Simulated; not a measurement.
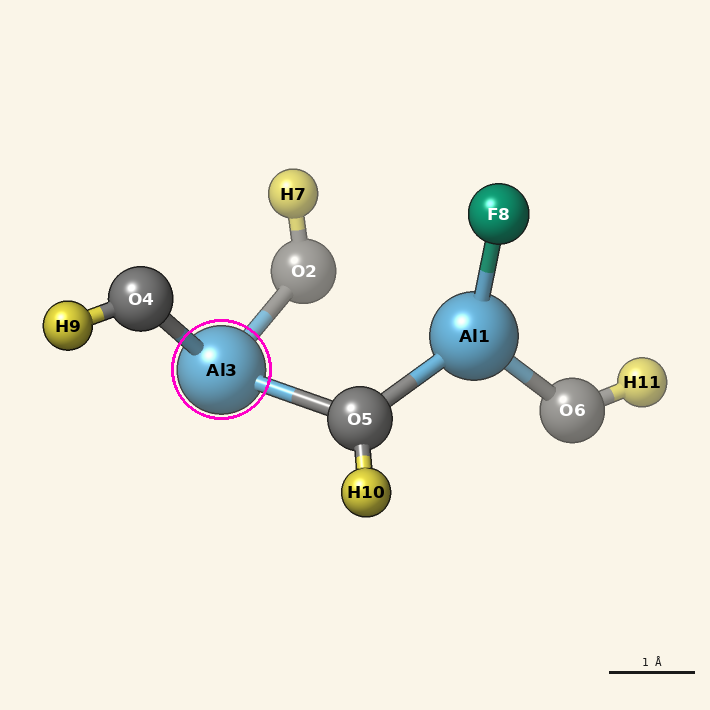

Simulated data, not a measurement (program: the program).

Orthographic view. Distant atoms are faded towards the background colour. State: neutral, doublet. Geometry: start.

> Name the neighbours of the circled atom.

The circled atom is Al3; it is bonded to O2, O4, O5.

> Which two atoms are farthest apart in space?

H9 and H11, 7.25 Å.

> Of Al3 and O4, which is nearer the viewer?

O4; the bond to Al3 points away from the viewer, so it looks shorter than its 1.72 Å.

> What is the shortest path along bonds from the circled atom to H11?

Al3–O5–Al1–O6–H11, 4 bonds; through space the two are 5.09 Å apart.

Run time: the PBE0-D4/def2-SVP run behind this (11 atoms in its input) took 4.3 min (wall time) on 2 threads of AMD EPYC 7R13. The host was shared, and the program was a development build.
